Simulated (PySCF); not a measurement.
# Pb²⁺ with other numerical set-ups, part 2 of 2

PySCF 2.14.0; each run moves one setting of the base script, with the edits that it forces. Earlier steps stand in the parts before.

## 6. X2c-svpall (core potential off, X2C on)

Variant 4 changes basis set: def2-svpd → x2c-svpall; core potential: on → off; spin-free X2C: off → on. The core potential changes with it: totals don't compare.

Input file input.py:

```python
from pyscf import gto, dft, tdscf

mol = gto.M(
    atom='Pb 0 0 0',
    basis='x2c-svpall',
    charge=2,
    spin=0,
    verbose=4,
)
mf = dft.RKS(mol, xc='lda,vwn')
mf = mf.sfx2c1e()
mf.kernel()
td = tdscf.TDA(mf)
td.nstates = 4
td.kernel()
td.analyze()
mf.dip_moment()
print('orbital energies (hartree):', mf.mo_energy[..., max(0, mol.nelec[1]-3):mol.nelec[0]+3].round(4))
```

On the command line:

```bash
$ OMP_NUM_THREADS=1 python input.py
```

The program printed:

```text
[... 13 set-up lines left out, the same as in an earlier log ...]
number of shells = 4
number of NR pGTOs = 182
number of NR cGTOs = 62
basis = x2c-svpall
[... 38 set-up lines left out, the same as in an earlier log ...]
init E= -20876.1078617388
  HOMO = -0.459854877192985  LUMO = -0.144306308964778  gap/eV = 8.58651
cycle= 1 E= -20875.6541117146  delta_E= 0.454  |g|= 0.237  |ddm|= 1.19
  HOMO = -1.05857512485085  LUMO = -0.671969857525764  gap/eV = 10.52007
cycle= 2 E= -20875.6700355598  delta_E= -0.0159  |g|= 0.164  |ddm|= 1.47
  HOMO = -1.02988136277966  LUMO = -0.65039281059402  gap/eV = 10.32641
cycle= 3 E= -20875.673819824  delta_E= -0.00378  |g|= 0.00919  |ddm|= 0.22
  HOMO = -1.02354442275895  LUMO = -0.645121529512306  gap/eV = 10.29741
cycle= 4 E= -20875.673835379  delta_E= -1.56e-05  |g|= 0.0014  |ddm|= 0.0238
  HOMO = -1.02348947586837  LUMO = -0.645023453112453  gap/eV = 10.29859
cycle= 5 E= -20875.6738356712  delta_E= -2.92e-07  |g|= 2.53e-05  |ddm|= 0.00171
  HOMO = -1.0234811954655  LUMO = -0.6450155230594  gap/eV = 10.29858
cycle= 6 E= -20875.6738356712  delta_E= -4e-11  |g|= 2.25e-07  |ddm|= 1.72e-05
  HOMO = -1.0234811627775  LUMO = -0.645015503901562  gap/eV = 10.29858
Extra cycle  E= -20875.6738356712  delta_E= -1.82e-11  |g|= 8.56e-08  |ddm|= 2.9e-07
converged SCF energy = -20875.6738356712

******** <class 'pyscf.tdscf.rks.TDA'> for <class 'pyscf.x2c.sfx2c1e.sfX2C1eRKS'> ********
nstates = 4 singlet
deg_eia_thresh = 1.000e-03
wfnsym = None
conv_tol = 1e-05
eigh lindep = 1e-12
eigh level_shift = 0
eigh max_cycle = 100

Excitation energies (eV)
[12.3246715  12.3246715  12.32467151 20.06148122]

** Singlet excitation energies and oscillator strengths **
Excited State   1:     12.32467 eV    100.60 nm  f=0.6698
      40 -> 41        0.69324
Excited State   2:     12.32467 eV    100.60 nm  f=0.6698
      40 -> 42       -0.69319
Excited State   3:     12.32467 eV    100.60 nm  f=0.6698
      40 -> 43        0.69317
Excited State   4:     20.06148 eV     61.80 nm  f=0.0000
      40 -> 44        0.70387

** Transition electric dipole moments (AU) **
state          X           Y           Z        Dip. S.      Osc.
  1        -0.7155      1.2888     -0.2127      2.2182      0.6698
  2        -0.2061     -0.3509     -1.4327      2.2182      0.6698
  3         1.2899      0.6589     -0.3469      2.2182      0.6698
  4        -0.0000     -0.0000     -0.0000      0.0000      0.0000

** Transition velocity dipole moments (imaginary part, AU) **
state          X           Y           Z        Dip. S.      Osc.
  1        -0.1104      0.1989     -0.0328      0.0528      0.0778
  2        -0.0318     -0.0542     -0.2211      0.0528      0.0778
  3         0.1991      0.1017     -0.0535      0.0528      0.0778
  4        -0.0000     -0.0000     -0.0000      0.0000      0.0000

** Transition magnetic dipole moments (imaginary part, AU) **
state          X           Y           Z
  1         0.0000     -0.0000     -0.0000
  2         0.0000     -0.0000      0.0000
  3         0.0000     -0.0000      0.0000
  4         0.0000     -0.0000      0.0000
Dipole moment(X, Y, Z, Debye): -0.00000,  0.00000, -0.00000
orbital energies (hartree): [-1.3958 -1.3958 -1.0235 -0.645  -0.645  -0.645 ]
```

Run time: 4.3 s. Hardware: 1 thread of Intel Xeon 6975P-C, shared host.

Result: E(SCF) = -20875.673836 Eh, 6 cycles, excitations 12.32, 12.32, 12.32, 20.06 eV.

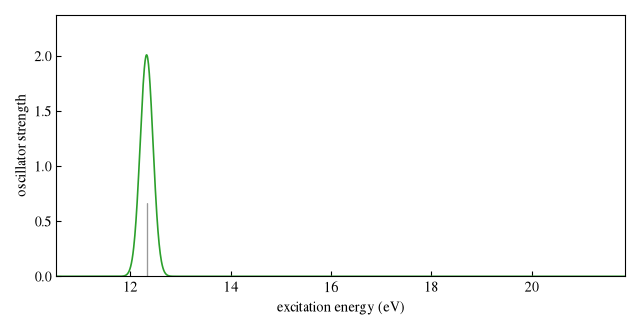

Spectrum from the printed roots. Lines are broadened to a width of 0.30 eV (Gaussian).

## 7. X2c-tzvpall (core potential off, X2C on)

Variant 5 changes basis set: def2-svpd → x2c-tzvpall; core potential: on → off; spin-free X2C: off → on. The core potential changes with it: totals don't compare.

Input file input.py:

```python
from pyscf import gto, dft, tdscf

mol = gto.M(
    atom='Pb 0 0 0',
    basis='x2c-tzvpall',
    charge=2,
    spin=0,
    verbose=4,
)
mf = dft.RKS(mol, xc='lda,vwn')
mf = mf.sfx2c1e()
mf.kernel()
td = tdscf.TDA(mf)
td.nstates = 4
td.kernel()
td.analyze()
mf.dip_moment()
print('orbital energies (hartree):', mf.mo_energy[..., max(0, mol.nelec[1]-3):mol.nelec[0]+3].round(4))
```

On the command line:

```bash
$ OMP_NUM_THREADS=1 python input.py
```

The program printed:

```text
[... 14 set-up lines left out, the same as in an earlier log ...]
number of NR pGTOs = 219
number of NR cGTOs = 83
basis = x2c-tzvpall
[... 38 set-up lines left out, the same as in an earlier log ...]
init E= -20877.4866494492
  HOMO = -0.45658295011257  LUMO = -0.142875230839961  gap/eV = 8.53642
cycle= 1 E= -20876.8843657022  delta_E= 0.602  |g|= 0.372  |ddm|=  1.3
  HOMO = -1.0673672442614  LUMO = -0.677515321604869  gap/eV = 10.60841
cycle= 2 E= -20876.8971917308  delta_E= -0.0128  |g|= 0.426  |ddm|= 1.75
  HOMO = -1.03690196253893  LUMO = -0.655994499615913  gap/eV = 10.36502
cycle= 3 E= -20876.9109036033  delta_E= -0.0137  |g|= 0.0232  |ddm|= 0.338
  HOMO = -1.02460181770468  LUMO = -0.646090944544061  gap/eV = 10.29981
cycle= 4 E= -20876.9109924103  delta_E= -8.88e-05  |g|= 0.00753  |ddm|= 0.0591
  HOMO = -1.02470633811965  LUMO = -0.646025603223007  gap/eV = 10.30443
cycle= 5 E= -20876.9109979028  delta_E= -5.49e-06  |g|= 0.000202  |ddm|= 0.0068
  HOMO = -1.02462653674838  LUMO = -0.645956998191825  gap/eV = 10.30412
cycle= 6 E= -20876.9109979072  delta_E= -4.39e-09  |g|= 3.59e-06  |ddm|= 0.0003
  HOMO = -1.02462684278859  LUMO = -0.645957303927341  gap/eV = 10.30412
cycle= 7 E= -20876.9109979072  delta_E= 1.09e-11  |g|= 8.03e-08  |ddm|= 1.34e-06
  HOMO = -1.02462683307558  LUMO = -0.645957299814639  gap/eV = 10.30412
Extra cycle  E= -20876.9109979072  delta_E= -1.82e-11  |g|= 9.6e-08  |ddm|= 1.74e-07
converged SCF energy = -20876.9109979072

******** <class 'pyscf.tdscf.rks.TDA'> for <class 'pyscf.x2c.sfx2c1e.sfX2C1eRKS'> ********
nstates = 4 singlet
deg_eia_thresh = 1.000e-03
wfnsym = None
conv_tol = 1e-05
eigh lindep = 1e-12
eigh level_shift = 0
eigh max_cycle = 100

Excitation energies (eV)
[12.21818093 12.21818094 12.21818095 20.31901265]

** Singlet excitation energies and oscillator strengths **
Excited State   1:     12.21818 eV    101.48 nm  f=0.6290
      40 -> 41        0.69320
Excited State   2:     12.21818 eV    101.48 nm  f=0.6290
      40 -> 42       -0.69318
Excited State   3:     12.21818 eV    101.48 nm  f=0.6290
      40 -> 43       -0.69329
Excited State   4:     20.31901 eV     61.02 nm  f=0.0000
      40 -> 45        0.70672

** Transition electric dipole moments (AU) **
state          X           Y           Z        Dip. S.      Osc.
  1         1.4009     -0.0844     -0.3630      2.1013      0.6290
  2         0.1260     -1.2216      0.7702      2.1013      0.6290
  3        -0.3508     -0.7759     -1.1732      2.1013      0.6290
  4         0.0000      0.0000     -0.0000      0.0000      0.0000

** Transition velocity dipole moments (imaginary part, AU) **
state          X           Y           Z        Dip. S.      Osc.
  1         0.1825     -0.0110     -0.0473      0.0356      0.0529
  2         0.0164     -0.1591      0.1003      0.0356      0.0529
  3        -0.0457     -0.1011     -0.1528      0.0356      0.0529
  4         0.0000      0.0000     -0.0000      0.0000      0.0000

** Transition magnetic dipole moments (imaginary part, AU) **
state          X           Y           Z
  1         0.0000      0.0000      0.0000
  2         0.0000     -0.0000     -0.0000
  3         0.0000     -0.0000     -0.0000
  4        -0.0000      0.0000      0.0000
Dipole moment(X, Y, Z, Debye):  0.00000, -0.00000,  0.00000
orbital energies (hartree): [-1.4    -1.4    -1.0246 -0.646  -0.646  -0.646 ]
```

Wall time 12 s (1 thread of Intel Xeon 6975P-C, shared host); peak memory 0.23 GiB.

This run: E(SCF) = -20876.910998 Eh, 7 cycles, excitations 12.22, 12.22, 12.22, 20.32 eV.

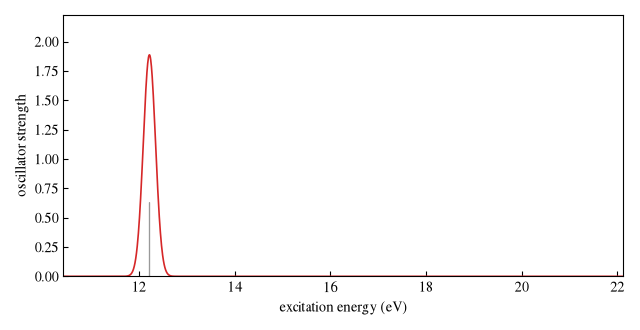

The absorption lines that the run found. Lines are broadened to a width of 0.30 eV (Gaussian).

## 8. Side by side

This closing draws on all 2 parts.

```csv
run,E(SCF) (hartree),from base (eV),cycles,gap (eV),functions,after the SCF
base,-191.788710,0,6,10.32,32,lowest root found 12.75 eV
def2-svp,-191.788254,+0.0124,6,10.32,26,lowest root found 12.75 eV
"jorge-tzp-dkh (core potential off, X2C on)",-20860.232323,not comparable,7,9.35,88,lowest root found 11.38 eV
density fitting auto,-191.788717,-0.0002,6,10.32,32,lowest root found 12.75 eV
"x2c-svpall (core potential off, X2C on)",-20875.673836,not comparable,6,10.30,62,lowest root found 12.32 eV
"x2c-tzvpall (core potential off, X2C on)",-20876.910998,not comparable,7,10.30,83,lowest root found 12.22 eV
```

Wall time on 1 thread of Intel Xeon 6975P-C, shared host, start-up included: base 0.84 s; def2-svp 0.74 s; jorge-tzp-dkh (core potential off, X2C on) 3.5 s; density fitting auto 1.1 s; x2c-svpall (core potential off, X2C on) 4.3 s; x2c-tzvpall (core potential off, X2C on) 12 s.

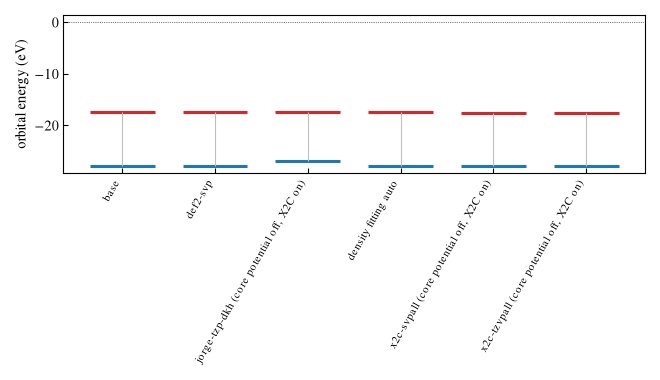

Highest filled (blue) and lowest empty (red) level of each run.

**Reading.** Of the runs whose energies can be compared, “def2-svp” moves the SCF energy most (+0.012 eV). def2-svp (26 functions) gives an energy 0.01 eV higher than def2-svpd (32). The dearest run is “x2c-tzvpall (core potential off, X2C on)”, at 12 s against 0.84 s.
